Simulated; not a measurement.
## Run report: AlNH₆, molecular dynamics (part 1 of 5)

The run: molecular dynamics of AlNH₆. Method and program: RKS PBE/def2-SVPD.

It belongs to a series of runs on one base structure; here: dynamics from the highest image of the converged band. Figures and captions count atoms from 1; the log counts them from 0 in places.

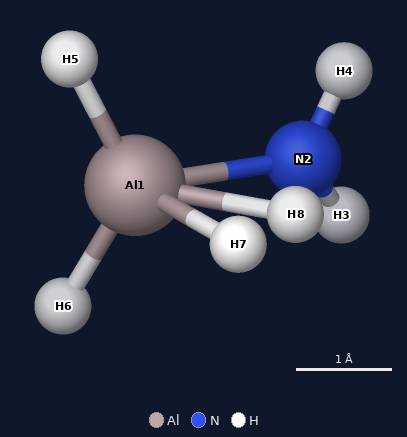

*The structure as given in the input (ball-and-stick view, seen at a tilt; atoms are numbered from 1 in the order of the input). Sticks mark near contacts.*

Bond lengths as drawn: Al–H 1.60 to 1.83 Å, Al–N 1.93 Å and H–N 1.02 Å.

### Results in brief

- outcome: finished
- mean temperature over the second half: 455 K
- trajectory: 200 steps, 100 fs
- ensemble: nve
- temperature in the input: 300.0 K
- time step: 0.5 fs
- potential energy (last step): −8175.1309 eV
- mean-field energy (last step): −8175.1309 eV
- largest force (length of the vector) (last step): 1.005 eV/Å
- hardware: 2 threads of Arm Neoverse V2, 24 GiB of memory available, shared host
- wall time: 3 min (CPU time 5.7 min)
- peak memory: 0.14 GiB

So short a trajectory is not equilibrated.

### Input file
```yaml
crystal:
  periodic: [false, false, false]
  atoms:
    - { symbol: Al, position_ang: [-0.035164, 0.224951, 0.129182] }
    - { symbol: "N", position_ang: [-0.017902, 0.052416, 2.055975] }
    - { symbol: H, position_ang: [-0.812324, -0.306185, 2.591452] }
    - { symbol: H, position_ang: [0.848626, -0.107788, 2.576098] }
    - { symbol: H, position_ang: [1.407194, 0.111996, -0.543434] }
    - { symbol: H, position_ang: [-1.419637, -0.18284, -0.550596] }
    - { symbol: H, position_ang: [-0.222312, 1.95203, 0.689041] }
    - { symbol: H, position_ang: [-0.163683, 1.37862, 1.518684] }
basis:
  gaussian: { orbitals: def2-SVPD }
hamiltonian:
  xc: pbe
md:
  timestep: 0.5
  n_steps: 200
  ensemble: nve
  temperature: 300.0
  initial_velocities: maxwell_boltzmann
  seed: 4053
```

Launch command:
```bash
dft run input.yaml --threads 2 --pin off --max-ram 3072MiB --backend cpu --events-out ev --progress --plain --runs-dir out
```

### Log
```
Engine: dft, aarch64-unknown-linux-gnu
Functional definition: PBE
  parameter kappa = 0.804
  parameter beta = 0.06672455060314922
  exchange = pbe_x(kappa = kappa, mu = beta*pi^2/3)
  correlation = pbe_c(beta = beta)
788 factors; their error is unknown
mean field evaluation 1: about -8167.2590 eV, gradient 6.0e1 eV
mean field evaluation 2: about -8137.4577 eV, gradient 1.2e2 eV
mean field evaluation 4: about -8174.7698 eV, gradient 3.3e0 eV
mean field evaluation 8: about -8174.8264 eV, gradient 2.0e-2 eV
mean field evaluation 16: about -8174.7826 eV, gradient 7.3e-6 eV
mean field -8174.78262775 eV, -300.4177205030 hartree, gradient 7.4e-6 eV, S^2 0.000000; 0 other end points of the search recorded, 0 dependent functions left out
the calculation of the forces begins
reference -8174.78267776 eV, -300.4177223411 hartree; 13, 13 occupied and 79, 79 virtual orbitals, 788 factors
md step     0: t =     0.00 fs  T =   300.0 K  F+E_penalty+E_count = -8174.78262775 eV  E_kin = 0.232668 eV  conserved = -8174.54995975 eV  (25 SCF iters)
these checks for a lower state are left out or cut short: starts, cluster_reference, orbital_swaps, neighbouring_geometries, increment
788 factors; their error is unknown
mean field -8174.77879812 eV, -300.4175797667 hartree, gradient 2.5e-5 eV, S^2 0.000000; 0 other end points of the search recorded, 0 dependent functions left out
the calculation of the forces begins
reference -8174.77884821 eV, -300.4175816076 hartree; 13, 13 occupied and 79, 79 virtual orbitals, 788 factors
md step     1: t =     0.50 fs  T =   295.1 K  F+E_penalty+E_count = -8174.77879812 eV  E_kin = 0.228896 eV  conserved = -8174.54990216 eV  (27 SCF iters)
[... from here on the SCF iterations and repeated set-up lines of each step are left out, up to the last step ...]
md step     2: t =     1.00 fs  T =   281.5 K  F+E_penalty+E_count = -8174.76804889 eV  E_kin = 0.218286 eV  conserved = -8174.54976277 eV  (27 SCF iters)
md step     3: t =     1.50 fs  T =   261.7 K  F+E_penalty+E_count = -8174.75252998 eV  E_kin = 0.202942 eV  conserved = -8174.54958768 eV  (27 SCF iters)
md step     4: t =     2.00 fs  T =   239.2 K  F+E_penalty+E_count = -8174.73495247 eV  E_kin = 0.185520 eV  conserved = -8174.54943257 eV  (27 SCF iters)
md step     5: t =     2.50 fs  T =   217.1 K  F+E_penalty+E_count = -8174.71773298 eV  E_kin = 0.168395 eV  conserved = -8174.54933827 eV  (28 SCF iters)
md step     6: t =     3.00 fs  T =   197.3 K  F+E_penalty+E_count = -8174.70236341 eV  E_kin = 0.153050 eV  conserved = -8174.54931343 eV  (28 SCF iters)
md step     7: t =     3.50 fs  T =   180.4 K  F+E_penalty+E_count = -8174.68926349 eV  E_kin = 0.139927 eV  conserved = -8174.54933658 eV  (28 SCF iters)
md step     8: t =     4.00 fs  T =   166.0 K  F+E_penalty+E_count = -8174.67810941 eV  E_kin = 0.128740 eV  conserved = -8174.54936987 eV  (28 SCF iters)
md step     9: t =     4.50 fs  T =   153.5 K  F+E_penalty+E_count = -8174.66841363 eV  E_kin = 0.119034 eV  conserved = -8174.54937971 eV  (28 SCF iters)
md step    10: t =     5.00 fs  T =   142.7 K  F+E_penalty+E_count = -8174.66004579 eV  E_kin = 0.110695 eV  conserved = -8174.54935119 eV  (28 SCF iters)
md step    11: t =     5.50 fs  T =   134.3 K  F+E_penalty+E_count = -8174.65346518 eV  E_kin = 0.104172 eV  conserved = -8174.54929331 eV  (28 SCF iters)
md step    12: t =     6.00 fs  T =   129.4 K  F+E_penalty+E_count = -8174.64957857 eV  E_kin = 0.100344 eV  conserved = -8174.54923466 eV  (28 SCF iters)
md step    13: t =     6.50 fs  T =   129.0 K  F+E_penalty+E_count = -8174.64928855 eV  E_kin = 0.100076 eV  conserved = -8174.54921234 eV  (28 SCF iters)
md step    14: t =     7.00 fs  T =   133.7 K  F+E_penalty+E_count = -8174.65292308 eV  E_kin = 0.103670 eV  conserved = -8174.54925303 eV  (28 SCF iters)
md step    15: t =     7.50 fs  T =   142.4 K  F+E_penalty+E_count = -8174.65982615 eV  E_kin = 0.110468 eV  conserved = -8174.54935800 eV  (28 SCF iters)
md step    16: t =     8.00 fs  T =   153.2 K  F+E_penalty+E_count = -8174.66834777 eV  E_kin = 0.118850 eV  conserved = -8174.54949801 eV  (28 SCF iters)
md step    17: t =     8.50 fs  T =   163.3 K  F+E_penalty+E_count = -8174.67630537 eV  E_kin = 0.126682 eV  conserved = -8174.54962365 eV  (28 SCF iters)
md step    18: t =     9.00 fs  T =   170.3 K  F+E_penalty+E_count = -8174.68175416 eV  E_kin = 0.132068 eV  conserved = -8174.54968626 eV  (25 SCF iters)
md step    19: t =     9.50 fs  T =   172.9 K  F+E_penalty+E_count = -8174.68374485 eV  E_kin = 0.134086 eV  conserved = -8174.54965862 eV  (28 SCF iters)
md step    20: t =    10.00 fs  T =   171.7 K  F+E_penalty+E_count = -8174.68274615 eV  E_kin = 0.133200 eV  conserved = -8174.54954652 eV  (28 SCF iters)
md step    21: t =    10.50 fs  T =   169.1 K  F+E_penalty+E_count = -8174.68055430 eV  E_kin = 0.131168 eV  conserved = -8174.54938628 eV  (28 SCF iters)
md step    22: t =    11.00 fs  T =   168.3 K  F+E_penalty+E_count = -8174.67972958 eV  E_kin = 0.130501 eV  conserved = -8174.54922898 eV  (28 SCF iters)
md step    23: t =    11.50 fs  T =   172.4 K  F+E_penalty+E_count = -8174.68280511 eV  E_kin = 0.133687 eV  conserved = -8174.54911860 eV  (28 SCF iters)
md step    24: t =    12.00 fs  T =   183.8 K  F+E_penalty+E_count = -8174.69160861 eV  E_kin = 0.142534 eV  conserved = -8174.54907450 eV  (28 SCF iters)
md step    25: t =    12.50 fs  T =   203.6 K  F+E_penalty+E_count = -8174.70696247 eV  E_kin = 0.157874 eV  conserved = -8174.54908822 eV  (27 SCF iters)
md step    26: t =    13.00 fs  T =   231.7 K  F+E_penalty+E_count = -8174.72881109 eV  E_kin = 0.179675 eV  conserved = -8174.54913634 eV  (27 SCF iters)
md step    27: t =    13.50 fs  T =   267.4 K  F+E_penalty+E_count = -8174.75659927 eV  E_kin = 0.207403 eV  conserved = -8174.54919633 eV  (27 SCF iters)
md step    28: t =    14.00 fs  T =   310.0 K  F+E_penalty+E_count = -8174.78964973 eV  E_kin = 0.240393 eV  conserved = -8174.54925702 eV  (27 SCF iters)
md step    29: t =    14.50 fs  T =   358.5 K  F+E_penalty+E_count = -8174.82736430 eV  E_kin = 0.278044 eV  conserved = -8174.54931988 eV  (27 SCF iters)
md step    30: t =    15.00 fs  T =   412.4 K  F+E_penalty+E_count = -8174.86922459 eV  E_kin = 0.319835 eV  conserved = -8174.54938983 eV  (27 SCF iters)
md step    31: t =    15.50 fs  T =   470.9 K  F+E_penalty+E_count = -8174.91470984 eV  E_kin = 0.365247 eV  conserved = -8174.54946314 eV  (27 SCF iters)
md step    32: t =    16.00 fs  T =   533.5 K  F+E_penalty+E_count = -8174.96330049 eV  E_kin = 0.413778 eV  conserved = -8174.54952201 eV  (27 SCF iters)
md step    33: t =    16.50 fs  T =   599.7 K  F+E_penalty+E_count = -8175.01464805 eV  E_kin = 0.465101 eV  conserved = -8174.54954711 eV  (27 SCF iters)
md step    34: t =    17.00 fs  T =   669.5 K  F+E_penalty+E_count = -8175.06874833 eV  E_kin = 0.519202 eV  conserved = -8174.54954615 eV  (27 SCF iters)
md step    35: t =    17.50 fs  T =   742.9 K  F+E_penalty+E_count = -8175.12573371 eV  E_kin = 0.576157 eV  conserved = -8174.54957640 eV  (27 SCF iters)
md step    36: t =    18.00 fs  T =   819.2 K  F+E_penalty+E_count = -8175.18504287 eV  E_kin = 0.635328 eV  conserved = -8174.54971459 eV  (27 SCF iters)
md step    37: t =    18.50 fs  T =   895.4 K  F+E_penalty+E_count = -8175.24442281 eV  E_kin = 0.694443 eV  conserved = -8174.54998002 eV  (26 SCF iters)
md step    38: t =    19.00 fs  T =   966.4 K  F+E_penalty+E_count = -8175.29980504 eV  E_kin = 0.749518 eV  conserved = -8174.55028685 eV  (26 SCF iters)
md step    39: t =    19.50 fs  T =  1026.5 K  F+E_penalty+E_count = -8175.34664255 eV  E_kin = 0.796149 eV  conserved = -8174.55049341 eV  (26 SCF iters)
md step    40: t =    20.00 fs  T =  1072.1 K  F+E_penalty+E_count = -8175.38198422 eV  E_kin = 0.831478 eV  conserved = -8174.55050586 eV  (26 SCF iters)
md step    41: t =    20.50 fs  T =  1103.1 K  F+E_penalty+E_count = -8175.40583879 eV  E_kin = 0.855505 eV  conserved = -8174.55033401 eV  (26 SCF iters)
md step    42: t =    21.00 fs  T =  1123.0 K  F+E_penalty+E_count = -8175.42103404 eV  E_kin = 0.870972 eV  conserved = -8174.55006240 eV  (26 SCF iters)
md step    43: t =    21.50 fs  T =  1137.5 K  F+E_penalty+E_count = -8175.43195179 eV  E_kin = 0.882164 eV  conserved = -8174.54978771 eV  (26 SCF iters)
md step    44: t =    22.00 fs  T =  1152.0 K  F+E_penalty+E_count = -8175.44304850 eV  E_kin = 0.893473 eV  conserved = -8174.54957550 eV  (26 SCF iters)
md step    45: t =    22.50 fs  T =  1171.2 K  F+E_penalty+E_count = -8175.45781605 eV  E_kin = 0.908364 eV  conserved = -8174.54945192 eV  (26 SCF iters)
md step    46: t =    23.00 fs  T =  1197.7 K  F+E_penalty+E_count = -8175.47832275 eV  E_kin = 0.928903 eV  conserved = -8174.54941926 eV  (26 SCF iters)
md step    47: t =    23.50 fs  T =  1232.2 K  F+E_penalty+E_count = -8175.50513660 eV  E_kin = 0.955665 eV  conserved = -8174.54947124 eV  (26 SCF iters)
md step    48: t =    24.00 fs  T =  1273.7 K  F+E_penalty+E_count = -8175.53741036 eV  E_kin = 0.987812 eV  conserved = -8174.54959830 eV  (26 SCF iters)
md step    49: t =    24.50 fs  T =  1319.4 K  F+E_penalty+E_count = -8175.57304983 eV  E_kin = 1.023267 eV  conserved = -8174.54978312 eV  (26 SCF iters)
md step    50: t =    25.00 fs  T =  1365.5 K  F+E_penalty+E_count = -8175.60902488 eV  E_kin = 1.059032 eV  conserved = -8174.54999243 eV  (26 SCF iters)
md step    51: t =    25.50 fs  T =  1407.7 K  F+E_penalty+E_count = -8175.64194075 eV  E_kin = 1.091770 eV  conserved = -8174.55017049 eV  (26 SCF iters)
md step    52: t =    26.00 fs  T =  1442.4 K  F+E_penalty+E_count = -8175.66894813 eV  E_kin = 1.118702 eV  conserved = -8174.55024602 eV  (26 SCF iters)
md step    53: t =    26.50 fs  T =  1468.2 K  F+E_penalty+E_count = -8175.68884752 eV  E_kin = 1.138681 eV  conserved = -8174.55016656 eV  (26 SCF iters)
md step    54: t =    27.00 fs  T =  1486.5 K  F+E_penalty+E_count = -8175.70284146 eV  E_kin = 1.152888 eV  conserved = -8174.54995382 eV  (26 SCF iters)
md step    55: t =    27.50 fs  T =  1501.4 K  F+E_penalty+E_count = -8175.71413517 eV  E_kin = 1.164404 eV  conserved = -8174.54973117 eV  (26 SCF iters)
md step    56: t =    28.00 fs  T =  1516.8 K  F+E_penalty+E_count = -8175.72604827 eV  E_kin = 1.176383 eV  conserved = -8174.54966552 eV  (26 SCF iters)
md step    57: t =    28.50 fs  T =  1534.0 K  F+E_penalty+E_count = -8175.73954390 eV  E_kin = 1.189704 eV  conserved = -8174.54984019 eV  (25 SCF iters)
md step    58: t =    29.00 fs  T =  1549.6 K  F+E_penalty+E_count = -8175.75201417 eV  E_kin = 1.201838 eV  conserved = -8174.55017569 eV  (26 SCF iters)
md step    59: t =    29.50 fs  T =  1557.5 K  F+E_penalty+E_count = -8175.75843234 eV  E_kin = 1.207942 eV  conserved = -8174.55049064 eV  (26 SCF iters)
md step    60: t =    30.00 fs  T =  1551.6 K  F+E_penalty+E_count = -8175.75402838 eV  E_kin = 1.203393 eV  conserved = -8174.55063578 eV  (26 SCF iters)
md step    61: t =    30.50 fs  T =  1529.2 K  F+E_penalty+E_count = -8175.73656265 eV  E_kin = 1.185990 eV  conserved = -8174.55057289 eV  (26 SCF iters)
md step    62: t =    31.00 fs  T =  1491.4 K  F+E_penalty+E_count = -8175.70699730 eV  E_kin = 1.156641 eV  conserved = -8174.55035587 eV  (26 SCF iters)
md step    63: t =    31.50 fs  T =  1442.4 K  F+E_penalty+E_count = -8175.66875084 eV  E_kin = 1.118680 eV  conserved = -8174.55007039 eV  (26 SCF iters)
md step    64: t =    32.00 fs  T =  1388.2 K  F+E_penalty+E_count = -8175.62638707 eV  E_kin = 1.076595 eV  conserved = -8174.54979176 eV  (26 SCF iters)
md step    65: t =    32.50 fs  T =  1334.3 K  F+E_penalty+E_count = -8175.58440081 eV  E_kin = 1.034828 eV  conserved = -8174.54957241 eV  (26 SCF iters)
md step    66: t =    33.00 fs  T =  1285.4 K  F+E_penalty+E_count = -8175.54633665 eV  E_kin = 0.996891 eV  conserved = -8174.54944551 eV  (26 SCF iters)
md step    67: t =    33.50 fs  T =  1244.0 K  F+E_penalty+E_count = -8175.51423077 eV  E_kin = 0.964803 eV  conserved = -8174.54942752 eV  (26 SCF iters)
md step    68: t =    34.00 fs  T =  1210.5 K  F+E_penalty+E_count = -8175.48835065 eV  E_kin = 0.938835 eV  conserved = -8174.54951516 eV  (26 SCF iters)
md step    69: t =    34.50 fs  T =  1183.2 K  F+E_penalty+E_count = -8175.46728261 eV  E_kin = 0.917606 eV  conserved = -8174.54967680 eV  (26 SCF iters)
md step    70: t =    35.00 fs  T =  1158.7 K  F+E_penalty+E_count = -8175.44847748 eV  E_kin = 0.898630 eV  conserved = -8174.54984710 eV  (26 SCF iters)
md step    71: t =    35.50 fs  T =  1133.9 K  F+E_penalty+E_count = -8175.42930769 eV  E_kin = 0.879371 eV  conserved = -8174.54993667 eV  (26 SCF iters)
md step    72: t =    36.00 fs  T =  1107.0 K  F+E_penalty+E_count = -8175.40844298 eV  E_kin = 0.858572 eV  conserved = -8174.54987088 eV  (26 SCF iters)
md step    73: t =    36.50 fs  T =  1079.6 K  F+E_penalty+E_count = -8175.38692453 eV  E_kin = 0.837272 eV  conserved = -8174.54965299 eV  (26 SCF iters)
md step    74: t =    37.00 fs  T =  1055.5 K  F+E_penalty+E_count = -8175.36802128 eV  E_kin = 0.818619 eV  conserved = -8174.54940222 eV  (26 SCF iters)
md step    75: t =    37.50 fs  T =  1039.4 K  F+E_penalty+E_count = -8175.35539220 eV  E_kin = 0.806093 eV  conserved = -8174.54929940 eV  (26 SCF iters)
md step    76: t =    38.00 fs  T =  1032.8 K  F+E_penalty+E_count = -8175.35042633 eV  E_kin = 0.800979 eV  conserved = -8174.54944769 eV  (26 SCF iters)
md step    77: t =    38.50 fs  T =  1032.8 K  F+E_penalty+E_count = -8175.35076130 eV  E_kin = 0.800983 eV  conserved = -8174.54977852 eV  (25 SCF iters)
md step    78: t =    39.00 fs  T =  1033.0 K  F+E_penalty+E_count = -8175.35128977 eV  E_kin = 0.801178 eV  conserved = -8174.55011136 eV  (26 SCF iters)
md step    79: t =    39.50 fs  T =  1027.0 K  F+E_penalty+E_count = -8175.34681531 eV  E_kin = 0.796516 eV  conserved = -8174.55029907 eV  (27 SCF iters)
md step    80: t =    40.00 fs  T =  1010.9 K  F+E_penalty+E_count = -8175.33429253 eV  E_kin = 0.783985 eV  conserved = -8174.55030734 eV  (26 SCF iters)
md step    81: t =    40.50 fs  T =   984.2 K  F+E_penalty+E_count = -8175.31345295 eV  E_kin = 0.763270 eV  conserved = -8174.55018302 eV  (27 SCF iters)
md step    82: t =    41.00 fs  T =   949.2 K  F+E_penalty+E_count = -8175.28617023 eV  E_kin = 0.736180 eV  conserved = -8174.54999008 eV  (27 SCF iters)
md step    83: t =    41.50 fs  T =   909.9 K  F+E_penalty+E_count = -8175.25548177 eV  E_kin = 0.705705 eV  conserved = -8174.54977669 eV  (27 SCF iters)
md step    84: t =    42.00 fs  T =   870.6 K  F+E_penalty+E_count = -8175.22477956 eV  E_kin = 0.675199 eV  conserved = -8174.54958035 eV  (26 SCF iters)
md step    85: t =    42.50 fs  T =   835.2 K  F+E_penalty+E_count = -8175.19716267 eV  E_kin = 0.647725 eV  conserved = -8174.54943732 eV  (26 SCF iters)
md step    86: t =    43.00 fs  T =   806.4 K  F+E_penalty+E_count = -8175.17483188 eV  E_kin = 0.625450 eV  conserved = -8174.54938168 eV  (26 SCF iters)
md step    87: t =    43.50 fs  T =   785.4 K  F+E_penalty+E_count = -8175.15855252 eV  E_kin = 0.609119 eV  conserved = -8174.54943374 eV  (26 SCF iters)
md step    88: t =    44.00 fs  T =   770.8 K  F+E_penalty+E_count = -8175.14736648 eV  E_kin = 0.597782 eV  conserved = -8174.54958443 eV  (27 SCF iters)
md step    89: t =    44.50 fs  T =   759.4 K  F+E_penalty+E_count = -8175.13877779 eV  E_kin = 0.588992 eV  conserved = -8174.54978558 eV  (27 SCF iters)
md step    90: t =    45.00 fs  T =   747.3 K  F+E_penalty+E_count = -8175.12954753 eV  E_kin = 0.579594 eV  conserved = -8174.54995356 eV  (27 SCF iters)
md step    91: t =    45.50 fs  T =   731.1 K  F+E_penalty+E_count = -8175.11701169 eV  E_kin = 0.567015 eV  conserved = -8174.54999716 eV  (26 SCF iters)
md step    92: t =    46.00 fs  T =   709.9 K  F+E_penalty+E_count = -8175.10046732 eV  E_kin = 0.550597 eV  conserved = -8174.54987061 eV  (26 SCF iters)
md step    93: t =    46.50 fs  T =   686.2 K  F+E_penalty+E_count = -8175.08182994 eV  E_kin = 0.532208 eV  conserved = -8174.54962219 eV  (26 SCF iters)
md step    94: t =    47.00 fs  T =   664.7 K  F+E_penalty+E_count = -8175.06487759 eV  E_kin = 0.515493 eV  conserved = -8174.54938443 eV  (26 SCF iters)
md step    95: t =    47.50 fs  T =   649.8 K  F+E_penalty+E_count = -8175.05327007 eV  E_kin = 0.503983 eV  conserved = -8174.54928685 eV  (26 SCF iters)
md step    96: t =    48.00 fs  T =   643.7 K  F+E_penalty+E_count = -8175.04861658 eV  E_kin = 0.499254 eV  conserved = -8174.54936231 eV  (25 SCF iters)
md step    97: t =    48.50 fs  T =   645.2 K  F+E_penalty+E_count = -8175.04992328 eV  E_kin = 0.500379 eV  conserved = -8174.54954458 eV  (27 SCF iters)
md step    98: t =    49.00 fs  T =   650.8 K  F+E_penalty+E_count = -8175.05449107 eV  E_kin = 0.504745 eV  conserved = -8174.54974568 eV  (27 SCF iters)
md step    99: t =    49.50 fs  T =   656.7 K  F+E_penalty+E_count = -8175.05921898 eV  E_kin = 0.509308 eV  conserved = -8174.54991100 eV  (27 SCF iters)
md step   100: t =    50.00 fs  T =   659.5 K  F+E_penalty+E_count = -8175.06150409 eV  E_kin = 0.511492 eV  conserved = -8174.55001213 eV  (27 SCF iters)
md step   101: t =    50.50 fs  T =   657.2 K  F+E_penalty+E_count = -8175.05975567 eV  E_kin = 0.509728 eV  conserved = -8174.55002735 eV  (27 SCF iters)
md step   102: t =    51.00 fs  T =   649.6 K  F+E_penalty+E_count = -8175.05373876 eV  E_kin = 0.503786 eV  conserved = -8174.54995276 eV  (26 SCF iters)
md step   103: t =    51.50 fs  T =   638.0 K  F+E_penalty+E_count = -8175.04461471 eV  E_kin = 0.494796 eV  conserved = -8174.54981830 eV  (26 SCF iters)
md step   104: t =    52.00 fs  T =   625.1 K  F+E_penalty+E_count = -8175.03446256 eV  E_kin = 0.484779 eV  conserved = -8174.54968329 eV  (27 SCF iters)
md step   105: t =    52.50 fs  T =   613.4 K  F+E_penalty+E_count = -8175.02535939 eV  E_kin = 0.475748 eV  conserved = -8174.54961143 eV  (27 SCF iters)
md step   106: t =    53.00 fs  T =   604.4 K  F+E_penalty+E_count = -8175.01839552 eV  E_kin = 0.468752 eV  conserved = -8174.54964366 eV  (27 SCF iters)
md step   107: t =    53.50 fs  T =   597.3 K  F+E_penalty+E_count = -8175.01304263 eV  E_kin = 0.463261 eV  conserved = -8174.54978178 eV  (27 SCF iters)
md step   108: t =    54.00 fs  T =   589.5 K  F+E_penalty+E_count = -8175.00714558 eV  E_kin = 0.457163 eV  conserved = -8174.54998213 eV  (27 SCF iters)
md step   109: t =    54.50 fs  T =   576.9 K  F+E_penalty+E_count = -8174.99761635 eV  E_kin = 0.447450 eV  conserved = -8174.55016616 eV  (27 SCF iters)
md step   110: t =    55.00 fs  T =   556.3 K  F+E_penalty+E_count = -8174.98166552 eV  E_kin = 0.431419 eV  conserved = -8174.55024663 eV  (27 SCF iters)
```
